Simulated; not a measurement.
# K on the Sc(0001) surface

K atoms on one face of a Sc(0001) slab of four planes, one for every nine atoms of the outermost plane. The atoms were relaxed with r²SCAN. Deeper planes are drawn paler.

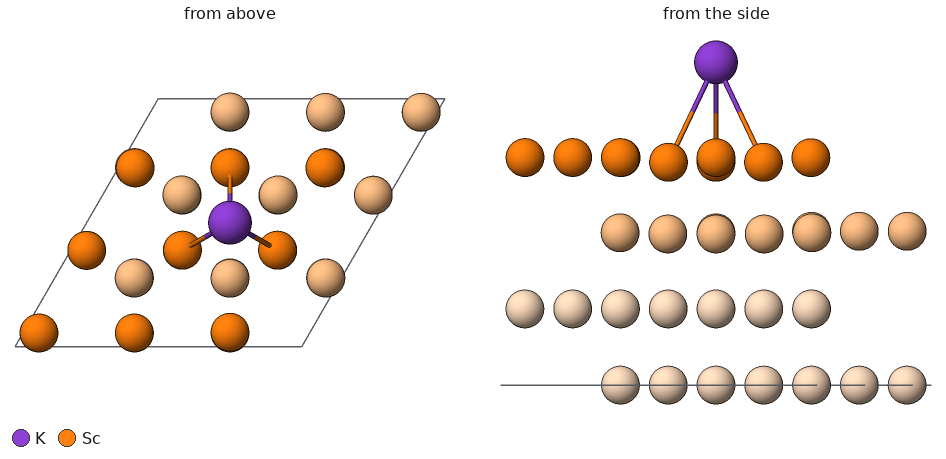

Each K sits in a hollow between three atoms, 3.35 Å above the outermost plane of Sc, with K–Sc distances of 3.95 Å. No atom of the second plane lies below it, which makes it the fcc hollow. Whether another site would be lower in energy isn't told by this run.

Measured cost: 7.7 min on 8 threads of Arm Neoverse V2, shared host (relaxation of atoms, r2SCAN, KSc36, 37 atoms, k-mesh 4×4×1, cutoff 500 eV).
